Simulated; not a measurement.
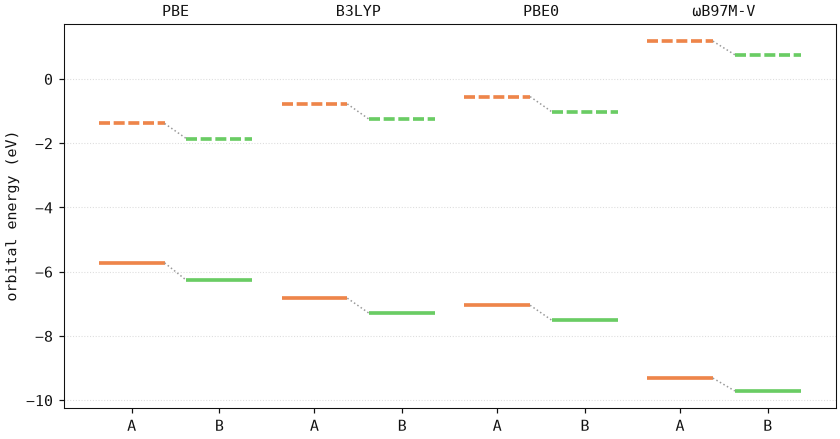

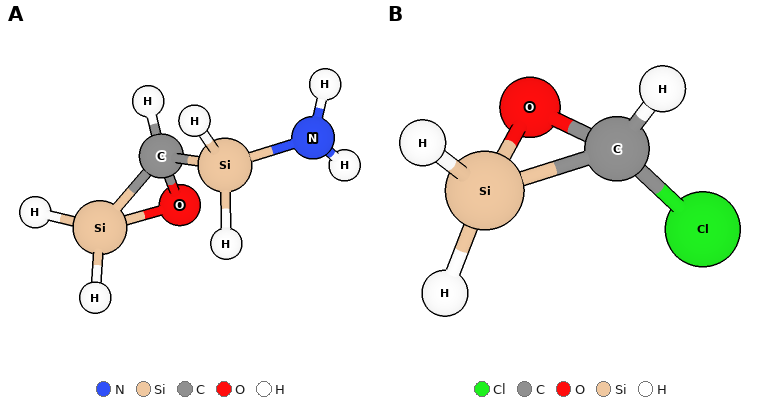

One change: A, CH₇NOSi₂ (SMILES N[SiH2][C@H]1O[SiH2]1), becomes B, CH₃ClOSi (SMILES Cl[C@H]1O[SiH2]1). SiNH₄ (bound through Si) on C is replaced by Cl. HOMO (solid) and LUMO (dashed) computed in def2-TZVPP at PBE0-D4/def2-TZVP geometries, both minima by their frequencies, gas phase. Empty levels above zero depend strongly on the basis.

> What does the change do to HOMO and LUMO?

PBE: the HOMO falls by 0.54 eV, the LUMO falls by 0.47 eV, and the separation goes from 4.34 to 4.41 eV. B3LYP: the HOMO falls by 0.47 eV, the LUMO falls by 0.48 eV, and the separation goes from 6.05 to 6.04 eV. PBE0: the HOMO falls by 0.47 eV, the LUMO falls by 0.48 eV, and the separation goes from 6.49 to 6.49 eV. ωB97M-V: the HOMO falls by 0.40 eV, the LUMO falls by 0.42 eV, and the separation goes from 10.49 to 10.46 eV.

> Do the functionals agree on the effect?

They agree on the direction for both levels; the HOMO shift lies between −0.54 and −0.40 eV and the LUMO shift between −0.48 and −0.42 eV, while the separations themselves differ by up to 6.2 eV between functionals.

Note: one conformer of each flexible molecule.
